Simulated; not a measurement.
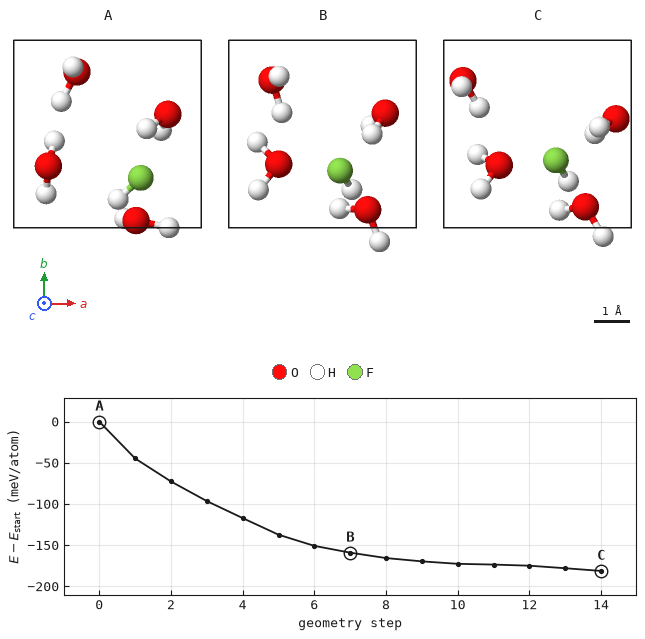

Frames of a relaxation of an amorphous cell of composition H9O4F, marked on the history of the run. The picture is a ball-and-stick view of the cell of the calculation, seen along the c axis.

The cell holds 4 H2O + 1 HF. The run prepares the start of a later molecular dynamics calculation, from a guessed geometry.

The calculation used DFT PBE, scalar-relativistic, plane waves, PAW. Settings: plane-wave cutoff 420 eV; k-point mesh 1 × 1 × 1; occupations fermi dirac; smearing width 0.05 eV; no spin polarisation; atoms relaxed in a fixed cell; force threshold 0.3 eV/Å; at most 15 steps.

Question: What happens along the run?

Answer: The relaxation stopped without meeting its thresholds, so the last structure isn't shown to be converged. It used up its limit of 15 steps. The largest moves, 1.34 Å, are those of H atoms. Largest moves by element: H 1.34 Å, O 1.32 Å, F 0.66 Å. The lattice vectors keep their values. Near-neighbour distances that change, for instance: F–H 0.934 → 1.012 Å, H–O 0.969 → 1.000 Å, H–O 0.969 → 0.976 Å. Among the angles between lasting bonds that change: H–O–H 104.0° → 113.3°, H–O–H 104.0° → 101.1°, H–O–H 104.0° → 106.2°. After 14 geometry steps the energy has fallen by 181 meV per atom. Largest force component: 0.99 eV/Å at the start, 0.92 eV/Å at the end. The forces were under the threshold at step 10 (counted from 0), but the run went on from there. Cost: 13 s on 1 thread of Arm Neoverse V1, with other jobs on the host, peak memory 0.28 GiB. From step 0 to 7: an H atom moves most (0.90 Å), energy −159 meV per atom. From step 7 to 14: an H atom moves most (0.98 Å), energy −22.2 meV per atom.

Limits of the set-up: the program's low-accuracy preset was used; the periodic images lie only 5.4 Å apart, so the values are limited by the cell's size.
